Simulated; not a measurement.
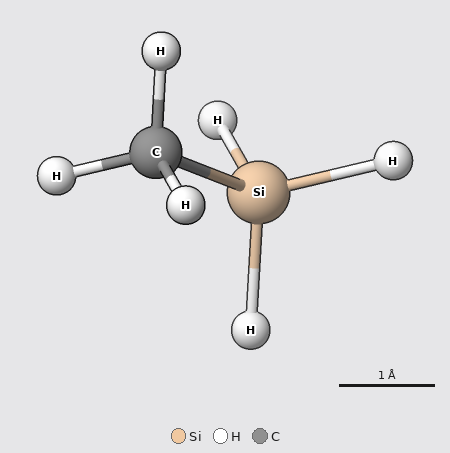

Fig. 1: The structure as given in the input (ball-and-stick view, seen at a tilt). Bond lengths as drawn: C–H 1.09 Å, C–Si 1.88 Å and H–Si 1.48 Å.

CH$_{6}$Si: molecular dynamics (part 1 of 3)

- system: CH$_{6}$Si
- method: RKS B3LYP/def2-TZVP

It belongs to a series of runs on one base structure; here: dynamics from the start.

**Input file**
```yaml
crystal:
  periodic: [false, false, false]
  atoms:
    - { symbol: Si, position_ang: [-0.000831, 0.001894, -0.000521] }
    - { symbol: H, position_ang: [-0.251642, -0.192528, 1.448922] }
    - { symbol: H, position_ang: [1.463668, 0.121868, -0.206561] }
    - { symbol: C, position_ang: [-0.885944, 1.535005, -0.626377] }
    - { symbol: H, position_ang: [-1.963914, 1.451814, -0.475412] }
    - { symbol: H, position_ang: [-0.539921, 2.42693, -0.100575] }
    - { symbol: H, position_ang: [-0.705384, 1.68135, -1.693016] }
    - { symbol: H, position_ang: [-0.473932, -1.206432, -0.720059] }
basis:
  gaussian: { orbitals: def2-TZVP }
hamiltonian:
  xc: b3lyp
md:
  timestep: 0.5
  n_steps: 100
  ensemble: nvt_nose_hoover
  temperature: 1000.0
  initial_velocities: maxwell_boltzmann
  seed: 78706
  nose_hoover: { tau: 20.0, chain_length: 3 }
```

Launched with:
```bash
dft run input.yaml --threads 2 --pin off --max-ram 3072MiB --backend cpu --events-out ev --progress --plain --runs-dir out
```

**What the program printed**
```
Engine: dft, x86_64-unknown-linux-gnu
Functional definition: B3LYP
  parameter a0 = 0.2
  parameter ax = 0.72
  parameter ac = 0.81
  exchange = (1 - a0 - ax)*slater_x + ax*b88_x + a0*exact_x
  correlation = (1 - ac)*vwn_rpa_c + ac*lyp_c
705 factors; their error is unknown
mean field evaluation 1: about -9008.0370 eV, gradient 5.2e1 eV
mean field evaluation 2: about -9004.3459 eV, gradient 5.9e1 eV
mean field evaluation 4: about -9014.0302 eV, gradient 7.8e-1 eV
mean field evaluation 8: about -9014.0498 eV, gradient 1.5e-2 eV
mean field -9014.04982400 eV, -331.2602210895 hartree, gradient 6.8e-5 eV, S^2 0.000000; 0 other end points of the search recorded, 0 dependent functions left out
the calculation of the forces begins
reference -9014.05006605 eV, -331.2602299848 hartree; 13, 13 occupied and 91, 91 virtual orbitals, 705 factors
md step     0: t =     0.00 fs  T =  1000.0 K  F+E_penalty+E_count = -9014.04982400 eV  E_kin = 0.775560 eV  conserved = -9013.27426400 eV  (22 SCF iters)
these checks for a lower state are left out or cut short: starts, cluster_reference, orbital_swaps, neighbouring_geometries, increment
705 factors; their error is unknown
mean field evaluation 16: about -9014.0185 eV, gradient 2.2e-1 eV
mean field -9014.01856890 eV, -331.2590724859 hartree, gradient 5.0e-6 eV, S^2 0.000000; 0 other end points of the search recorded, 0 dependent functions left out
the calculation of the forces begins
reference -9014.01881095 eV, -331.2590813810 hartree; 13, 13 occupied and 91, 91 virtual orbitals, 705 factors
md step     1: t =     0.50 fs  T =   961.3 K  F+E_penalty+E_count = -9014.01856890 eV  E_kin = 0.745522 eV  conserved = -9013.27305182 eV  (28 SCF iters)
[... from here on the SCF iterations and repeated set-up lines of each step are left out, up to the last step ...]
md step     2: t =     1.00 fs  T =   859.1 K  F+E_penalty+E_count = -9013.93764938 eV  E_kin = 0.666274 eV  conserved = -9013.27142423 eV  (29 SCF iters)
md step     3: t =     1.50 fs  T =   723.4 K  F+E_penalty+E_count = -9013.83072319 eV  E_kin = 0.561059 eV  conserved = -9013.26986008 eV  (28 SCF iters)
md step     4: t =     2.00 fs  T =   584.5 K  F+E_penalty+E_count = -9013.72143570 eV  E_kin = 0.453281 eV  conserved = -9013.26864643 eV  (28 SCF iters)
md step     5: t =     2.50 fs  T =   466.2 K  F+E_penalty+E_count = -9013.62854636 eV  E_kin = 0.361557 eV  conserved = -9013.26792702 eV  (27 SCF iters)
md step     6: t =     3.00 fs  T =   383.2 K  F+E_penalty+E_count = -9013.56340335 eV  E_kin = 0.297210 eV  conserved = -9013.26770993 eV  (28 SCF iters)
md step     7: t =     3.50 fs  T =   340.3 K  F+E_penalty+E_count = -9013.52960745 eV  E_kin = 0.263947 eV  conserved = -9013.26788923 eV  (29 SCF iters)
md step     8: t =     4.00 fs  T =   334.3 K  F+E_penalty+E_count = -9013.52447801 eV  E_kin = 0.259275 eV  conserved = -9013.26831669 eV  (28 SCF iters)
md step     9: t =     4.50 fs  T =   356.7 K  F+E_penalty+E_count = -9013.54125324 eV  E_kin = 0.276612 eV  conserved = -9013.26888935 eV  (28 SCF iters)
md step    10: t =     5.00 fs  T =   395.7 K  F+E_penalty+E_count = -9013.57074561 eV  E_kin = 0.306880 eV  conserved = -9013.26959201 eV  (28 SCF iters)
md step    11: t =     5.50 fs  T =   437.1 K  F+E_penalty+E_count = -9013.60182933 eV  E_kin = 0.338987 eV  conserved = -9013.27045930 eV  (28 SCF iters)
md step    12: t =     6.00 fs  T =   463.9 K  F+E_penalty+E_count = -9013.62133114 eV  E_kin = 0.359797 eV  conserved = -9013.27145564 eV  (28 SCF iters)
md step    13: t =     6.50 fs  T =   458.2 K  F+E_penalty+E_count = -9013.61510607 eV  E_kin = 0.355338 eV  conserved = -9013.27230443 eV  (28 SCF iters)
md step    14: t =     7.00 fs  T =   406.9 K  F+E_penalty+E_count = -9013.57270090 eV  E_kin = 0.315550 eV  conserved = -9013.27238666 eV  (29 SCF iters)
md step    15: t =     7.50 fs  T =   313.8 K  F+E_penalty+E_count = -9013.49663663 eV  E_kin = 0.243348 eV  conserved = -9013.27099632 eV  (24 SCF iters)
md step    16: t =     8.00 fs  T =   210.5 K  F+E_penalty+E_count = -9013.41180593 eV  E_kin = 0.163294 eV  conserved = -9013.26820528 eV  (29 SCF iters)
md step    17: t =     8.50 fs  T =   152.1 K  F+E_penalty+E_count = -9013.36244323 eV  E_kin = 0.117991 eV  conserved = -9013.26566917 eV  (28 SCF iters)
md step    18: t =     9.00 fs  T =   185.8 K  F+E_penalty+E_count = -9013.38691932 eV  E_kin = 0.144081 eV  conserved = -9013.26563397 eV  (29 SCF iters)
md step    19: t =     9.50 fs  T =   313.0 K  F+E_penalty+E_count = -9013.48581988 eV  E_kin = 0.242776 eV  conserved = -9013.26839076 eV  (28 SCF iters)
md step    20: t =    10.00 fs  T =   484.2 K  F+E_penalty+E_count = -9013.61761555 eV  E_kin = 0.375530 eV  conserved = -9013.27180387 eV  (28 SCF iters)
md step    21: t =    10.50 fs  T =   632.9 K  F+E_penalty+E_count = -9013.72838774 eV  E_kin = 0.490832 eV  conserved = -9013.27372440 eV  (28 SCF iters)
md step    22: t =    11.00 fs  T =   714.9 K  F+E_penalty+E_count = -9013.78383445 eV  E_kin = 0.554437 eV  conserved = -9013.27365415 eV  (28 SCF iters)
md step    23: t =    11.50 fs  T =   722.1 K  F+E_penalty+E_count = -9013.77911874 eV  E_kin = 0.559998 eV  conserved = -9013.27227280 eV  (28 SCF iters)
md step    24: t =    12.00 fs  T =   673.4 K  F+E_penalty+E_count = -9013.73067523 eV  E_kin = 0.522263 eV  conserved = -9013.27046009 eV  (27 SCF iters)
md step    25: t =    12.50 fs  T =   599.6 K  F+E_penalty+E_count = -9013.66342815 eV  E_kin = 0.464997 eV  conserved = -9013.26885341 eV  (28 SCF iters)
md step    26: t =    13.00 fs  T =   530.0 K  F+E_penalty+E_count = -9013.60072430 eV  E_kin = 0.411049 eV  conserved = -9013.26779525 eV  (28 SCF iters)
md step    27: t =    13.50 fs  T =   485.4 K  F+E_penalty+E_count = -9013.55851794 eV  E_kin = 0.376460 eV  conserved = -9013.26736837 eV  (28 SCF iters)
md step    28: t =    14.00 fs  T =   475.1 K  F+E_penalty+E_count = -9013.54356495 eV  E_kin = 0.368503 eV  conserved = -9013.26744794 eV  (29 SCF iters)
md step    29: t =    14.50 fs  T =   498.9 K  F+E_penalty+E_count = -9013.55487386 eV  E_kin = 0.386905 eV  conserved = -9013.26780436 eV  (28 SCF iters)
md step    30: t =    15.00 fs  T =   550.3 K  F+E_penalty+E_count = -9013.58689966 eV  E_kin = 0.426802 eV  conserved = -9013.26823592 eV  (28 SCF iters)
md step    31: t =    15.50 fs  T =   620.9 K  F+E_penalty+E_count = -9013.63251234 eV  E_kin = 0.481523 eV  conserved = -9013.26866613 eV  (27 SCF iters)
md step    32: t =    16.00 fs  T =   701.2 K  F+E_penalty+E_count = -9013.68427212 eV  E_kin = 0.543805 eV  conserved = -9013.26915619 eV  (28 SCF iters)
md step    33: t =    16.50 fs  T =   780.3 K  F+E_penalty+E_count = -9013.73374666 eV  E_kin = 0.605136 eV  conserved = -9013.26983998 eV  (24 SCF iters)
md step    34: t =    17.00 fs  T =   843.4 K  F+E_penalty+E_count = -9013.76982675 eV  E_kin = 0.654144 eV  conserved = -9013.27079490 eV  (27 SCF iters)
md step    35: t =    17.50 fs  T =   871.7 K  F+E_penalty+E_count = -9013.77803201 eV  E_kin = 0.676028 eV  conserved = -9013.27185278 eV  (28 SCF iters)
md step    36: t =    18.00 fs  T =   845.7 K  F+E_penalty+E_count = -9013.74365579 eV  E_kin = 0.655881 eV  conserved = -9013.27240700 eV  (28 SCF iters)
md step    37: t =    18.50 fs  T =   758.6 K  F+E_penalty+E_count = -9013.66132240 eV  E_kin = 0.588306 eV  conserved = -9013.27148070 eV  (28 SCF iters)
md step    38: t =    19.00 fs  T =   633.1 K  F+E_penalty+E_count = -9013.54903297 eV  E_kin = 0.490997 eV  conserved = -9013.26855230 eV  (29 SCF iters)
md step    39: t =    19.50 fs  T =   528.1 K  F+E_penalty+E_count = -9013.45385437 eV  E_kin = 0.409555 eV  conserved = -9013.26496195 eV  (28 SCF iters)
md step    40: t =    20.00 fs  T =   511.2 K  F+E_penalty+E_count = -9013.43036605 eV  E_kin = 0.396482 eV  conserved = -9013.26373660 eV  (29 SCF iters)
md step    41: t =    20.50 fs  T =   606.7 K  F+E_penalty+E_count = -9013.49703139 eV  E_kin = 0.470526 eV  conserved = -9013.26634554 eV  (28 SCF iters)
md step    42: t =    21.00 fs  T =   769.3 K  F+E_penalty+E_count = -9013.61509700 eV  E_kin = 0.596671 eV  conserved = -9013.27059613 eV  (28 SCF iters)
md step    43: t =    21.50 fs  T =   918.0 K  F+E_penalty+E_count = -9013.71811236 eV  E_kin = 0.711983 eV  conserved = -9013.27331413 eV  (28 SCF iters)
md step    44: t =    22.00 fs  T =   990.8 K  F+E_penalty+E_count = -9013.75796662 eV  E_kin = 0.768450 eV  conserved = -9013.27340862 eV  (28 SCF iters)
md step    45: t =    22.50 fs  T =   971.4 K  F+E_penalty+E_count = -9013.72437232 eV  E_kin = 0.753355 eV  conserved = -9013.27170419 eV  (28 SCF iters)
md step    46: t =    23.00 fs  T =   880.1 K  F+E_penalty+E_count = -9013.63590134 eV  E_kin = 0.682591 eV  conserved = -9013.26947260 eV  (29 SCF iters)
md step    47: t =    23.50 fs  T =   752.8 K  F+E_penalty+E_count = -9013.52193684 eV  E_kin = 0.583843 eV  conserved = -9013.26762175 eV  (28 SCF iters)
md step    48: t =    24.00 fs  T =   622.2 K  F+E_penalty+E_count = -9013.40849611 eV  E_kin = 0.482569 eV  conserved = -9013.26653555 eV  (28 SCF iters)
md step    49: t =    24.50 fs  T =   509.3 K  F+E_penalty+E_count = -9013.31150896 eV  E_kin = 0.394989 eV  conserved = -9013.26615597 eV  (28 SCF iters)
md step    50: t =    25.00 fs  T =   422.5 K  F+E_penalty+E_count = -9013.23684075 eV  E_kin = 0.327706 eV  conserved = -9013.26616807 eV  (28 SCF iters)
md step    51: t =    25.50 fs  T =   362.9 K  F+E_penalty+E_count = -9013.18443611 eV  E_kin = 0.281459 eV  conserved = -9013.26623516 eV  (25 SCF iters)
md step    52: t =    26.00 fs  T =   329.7 K  F+E_penalty+E_count = -9013.15313020 eV  E_kin = 0.255700 eV  conserved = -9013.26617651 eV  (29 SCF iters)
md step    53: t =    26.50 fs  T =   324.0 K  F+E_penalty+E_count = -9013.14339996 eV  E_kin = 0.251306 eV  conserved = -9013.26601900 eV  (29 SCF iters)
md step    54: t =    27.00 fs  T =   348.7 K  F+E_penalty+E_count = -9013.15711753 eV  E_kin = 0.270414 eV  conserved = -9013.26594643 eV  (29 SCF iters)
md step    55: t =    27.50 fs  T =   404.7 K  F+E_penalty+E_count = -9013.19492795 eV  E_kin = 0.313883 eV  conserved = -9013.26621185 eV  (28 SCF iters)
md step    56: t =    28.00 fs  T =   486.9 K  F+E_penalty+E_count = -9013.25255310 eV  E_kin = 0.377612 eV  conserved = -9013.26704476 eV  (29 SCF iters)
md step    57: t =    28.50 fs  T =   579.3 K  F+E_penalty+E_count = -9013.31754521 eV  E_kin = 0.449281 eV  conserved = -9013.26852376 eV  (29 SCF iters)
md step    58: t =    29.00 fs  T =   654.7 K  F+E_penalty+E_count = -9013.36862366 eV  E_kin = 0.507753 eV  conserved = -9013.27035039 eV  (29 SCF iters)
md step    59: t =    29.50 fs  T =   681.7 K  F+E_penalty+E_count = -9013.38105903 eV  E_kin = 0.528674 eV  conserved = -9013.27156515 eV  (29 SCF iters)
md step    60: t =    30.00 fs  T =   644.3 K  F+E_penalty+E_count = -9013.34179575 eV  E_kin = 0.499672 eV  conserved = -9013.27063383 eV  (28 SCF iters)
md step    61: t =    30.50 fs  T =   569.0 K  F+E_penalty+E_count = -9013.27132563 eV  E_kin = 0.441314 eV  conserved = -9013.26681035 eV  (28 SCF iters)
md step    62: t =    31.00 fs  T =   532.3 K  F+E_penalty+E_count = -9013.23111136 eV  E_kin = 0.412820 eV  conserved = -9013.26242082 eV  (29 SCF iters)
md step    63: t =    31.50 fs  T =   614.3 K  F+E_penalty+E_count = -9013.28687483 eV  E_kin = 0.476433 eV  conserved = -9013.26201683 eV  (28 SCF iters)
md step    64: t =    32.00 fs  T =   823.2 K  F+E_penalty+E_count = -9013.44446899 eV  E_kin = 0.638440 eV  conserved = -9013.26665405 eV  (29 SCF iters)
md step    65: t =    32.50 fs  T =  1076.6 K  F+E_penalty+E_count = -9013.63495620 eV  E_kin = 0.834968 eV  conserved = -9013.27204604 eV  (28 SCF iters)
md step    66: t =    33.00 fs  T =  1269.2 K  F+E_penalty+E_count = -9013.77319816 eV  E_kin = 0.984335 eV  conserved = -9013.27416866 eV  (27 SCF iters)
md step    67: t =    33.50 fs  T =  1346.1 K  F+E_penalty+E_count = -9013.81777902 eV  E_kin = 1.043945 eV  conserved = -9013.27277568 eV  (29 SCF iters)
md step    68: t =    34.00 fs  T =  1317.5 K  F+E_penalty+E_count = -9013.77997075 eV  E_kin = 1.021823 eV  conserved = -9013.26979417 eV  (29 SCF iters)
md step    69: t =    34.50 fs  T =  1229.9 K  F+E_penalty+E_count = -9013.69821695 eV  E_kin = 0.953873 eV  conserved = -9013.26710248 eV  (25 SCF iters)
md step    70: t =    35.00 fs  T =  1130.3 K  F+E_penalty+E_count = -9013.61000837 eV  E_kin = 0.876612 eV  conserved = -9013.26563592 eV  (29 SCF iters)
md step    71: t =    35.50 fs  T =  1046.5 K  F+E_penalty+E_count = -9013.53657674 eV  E_kin = 0.811600 eV  conserved = -9013.26535636 eV  (29 SCF iters)
md step    72: t =    36.00 fs  T =   985.1 K  F+E_penalty+E_count = -9013.48210743 eV  E_kin = 0.763976 eV  conserved = -9013.26566358 eV  (28 SCF iters)
md step    73: t =    36.50 fs  T =   941.1 K  F+E_penalty+E_count = -9013.44180271 eV  E_kin = 0.729841 eV  conserved = -9013.26594246 eV  (29 SCF iters)
md step    74: t =    37.00 fs  T =   908.8 K  F+E_penalty+E_count = -9013.41080860 eV  E_kin = 0.704822 eV  conserved = -9013.26590569 eV  (29 SCF iters)
md step    75: t =    37.50 fs  T =   887.9 K  F+E_penalty+E_count = -9013.38872655 eV  E_kin = 0.688601 eV  conserved = -9013.26561425 eV  (29 SCF iters)
md step    76: t =    38.00 fs  T =   882.6 K  F+E_penalty+E_count = -9013.37901538 eV  E_kin = 0.684507 eV  conserved = -9013.26532599 eV  (28 SCF iters)
md step    77: t =    38.50 fs  T =   897.4 K  F+E_penalty+E_count = -9013.38530442 eV  E_kin = 0.695991 eV  conserved = -9013.26534739 eV  (28 SCF iters)
md step    78: t =    39.00 fs  T =   931.2 K  F+E_penalty+E_count = -9013.40685787 eV  E_kin = 0.722166 eV  conserved = -9013.26594398 eV  (29 SCF iters)
md step    79: t =    39.50 fs  T =   972.2 K  F+E_penalty+E_count = -9013.43473884 eV  E_kin = 0.754007 eV  conserved = -9013.26725428 eV  (27 SCF iters)
md step    80: t =    40.00 fs  T =   996.5 K  F+E_penalty+E_count = -9013.45020671 eV  E_kin = 0.772881 eV  conserved = -9013.26911559 eV  (29 SCF iters)
md step    81: t =    40.50 fs  T =   972.4 K  F+E_penalty+E_count = -9013.42809034 eV  E_kin = 0.754189 eV  conserved = -9013.27077276 eV  (29 SCF iters)
md step    82: t =    41.00 fs  T =   876.6 K  F+E_penalty+E_count = -9013.34908248 eV  E_kin = 0.679833 eV  conserved = -9013.27075611 eV  (29 SCF iters)
md step    83: t =    41.50 fs  T =   720.7 K  F+E_penalty+E_count = -9013.22123922 eV  E_kin = 0.558930 eV  conserved = -9013.26778226 eV  (28 SCF iters)
md step    84: t =    42.00 fs  T =   569.0 K  F+E_penalty+E_count = -9013.09558657 eV  E_kin = 0.441259 eV  conserved = -9013.26306909 eV  (28 SCF iters)
md step    85: t =    42.50 fs  T =   509.2 K  F+E_penalty+E_count = -9013.04429032 eV  E_kin = 0.394905 eV  conserved = -9013.26099161 eV  (28 SCF iters)
md step    86: t =    43.00 fs  T =   578.4 K  F+E_penalty+E_count = -9013.09811967 eV  E_kin = 0.448578 eV  conserved = -9013.26420361 eV  (29 SCF iters)
md step    87: t =    43.50 fs  T =   721.5 K  F+E_penalty+E_count = -9013.21058215 eV  E_kin = 0.559564 eV  conserved = -9013.26948792 eV  (24 SCF iters)
md step    88: t =    44.00 fs  T =   841.5 K  F+E_penalty+E_count = -9013.30156730 eV  E_kin = 0.652631 eV  conserved = -9013.27207252 eV  (26 SCF iters)
md step    89: t =    44.50 fs  T =   880.4 K  F+E_penalty+E_count = -9013.32540927 eV  E_kin = 0.682821 eV  conserved = -9013.27087491 eV  (27 SCF iters)
md step    90: t =    45.00 fs  T =   846.4 K  F+E_penalty+E_count = -9013.29091811 eV  E_kin = 0.656438 eV  conserved = -9013.26791683 eV  (27 SCF iters)
md step    91: t =    45.50 fs  T =   784.2 K  F+E_penalty+E_count = -9013.23537192 eV  E_kin = 0.608164 eV  conserved = -9013.26552023 eV  (28 SCF iters)
md step    92: t =    46.00 fs  T =   733.7 K  F+E_penalty+E_count = -9013.19082828 eV  E_kin = 0.569024 eV  conserved = -9013.26471501 eV  (29 SCF iters)
md step    93: t =    46.50 fs  T =   709.1 K  F+E_penalty+E_count = -9013.16771025 eV  E_kin = 0.549947 eV  conserved = -9013.26513887 eV  (28 SCF iters)
md step    94: t =    47.00 fs  T =   702.4 K  F+E_penalty+E_count = -9013.15868456 eV  E_kin = 0.544716 eV  conserved = -9013.26582471 eV  (28 SCF iters)
md step    95: t =    47.50 fs  T =   699.5 K  F+E_penalty+E_count = -9013.15215405 eV  E_kin = 0.542532 eV  conserved = -9013.26604872 eV  (29 SCF iters)
md step    96: t =    48.00 fs  T =   694.4 K  F+E_penalty+E_count = -9013.14307043 eV  E_kin = 0.538513 eV  conserved = -9013.26565174 eV  (29 SCF iters)
md step    97: t =    48.50 fs  T =   692.2 K  F+E_penalty+E_count = -9013.13582179 eV  E_kin = 0.536811 eV  conserved = -9013.26487635 eV  (28 SCF iters)
md step    98: t =    49.00 fs  T =   706.2 K  F+E_penalty+E_count = -9013.14098898 eV  E_kin = 0.547711 eV  conserved = -9013.26408821 eV  (28 SCF iters)
md step    99: t =    49.50 fs  T =   750.9 K  F+E_penalty+E_count = -9013.16989645 eV  E_kin = 0.582375 eV  conserved = -9013.26361307 eV  (28 SCF iters)
these checks for a lower state are left out or cut short: starts, cluster_reference, orbital_swaps, neighbouring_geometries, increment
705 factors; their error is unknown
mean field -9013.22952322 eV, -331.2300755918 hartree, gradient 9.1e-6 eV, S^2 0.000000; 0 other end points of the search recorded, 0 dependent functions left out
the calculation of the forces begins
reference -9013.22977249 eV, -331.2300847526 hartree; 13, 13 occupied and 91, 91 virtual orbitals, 705 factors
705 factors; their error is unknown
mean field evaluation 800: about -9004.3060 eV, gradient 5.6e1 eV
mean field -9013.22952322 eV, -331.2300755918 hartree, gradient 2.6e-5 eV, S^2 0.000000; 1 other end points of the search recorded, 0 dependent functions left out
the calculation of the forces begins
reference -9013.22977249 eV, -331.2300847526 hartree; 13, 13 occupied and 91, 91 virtual orbitals, 705 factors
md step   100: t =    50.00 fs  T =   835.2 K  F+E_penalty+E_count = -9013.22952322 eV  E_kin = 0.647769 eV  conserved = -9013.26370122 eV  (26 SCF iters)
```

The B3LYP/def2-TZVP dynamics run behind this (8 atoms in its input) took 2.3 min (wall time) on 2 threads of Intel Xeon Platinum 8259CL (Skylake/Cascade Lake), with a peak memory of 0.19 GiB. The host was shared with other jobs. The program was a development build.
